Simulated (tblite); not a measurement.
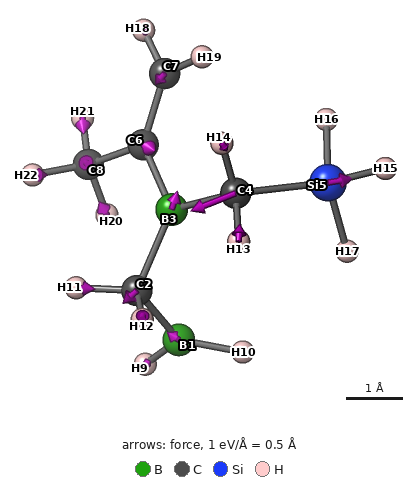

Starting geometry of C5H14B2Si with the computed forces as purple arrows. Style: ball-and-stick. Shown at a tilt.

Theory: GFN2-xTB geometry optimisation, gas phase in tblite 0.8.0. 

Is this structure relaxed? If not, where do the atoms go?

It isn't relaxed: the largest force vector, on C4, is 1.78 eV/Å. The final displacements have little in common with the starting forces (cosine between the two patterns 0.12). The energy falls by 21.8 kJ/mol in 115 geometry steps. The atom that moves furthest after the best rigid fit is H9 (0.95 Å). Largest moves by element: H 0.95 Å, B 0.26 Å, Si 0.21 Å, C 0.13 Å. Near-neighbour distances that change, for instance: C4–Si5 1.857 → 1.911 Å, B3–C4 1.612 → 1.562 Å, B3–C6 1.611 → 1.569 Å, B1–C2 1.596 → 1.561 Å. Bond angles that change, for instance: Si5–C4–H14 110.9° → 106.4°, B3–C4–H13 108.6° → 112.8°, B1–C2–B3 110.9° → 107.2°. Among other motions, groups turn about B1–C2 by about 35°.

The GFN2-xTB geometry optimisation behind this (22 atoms in its input) took 0.62 s of wall time on one thread of AMD EPYC 9R45, with a peak memory of 0.18 GiB. The host was shared with other jobs.
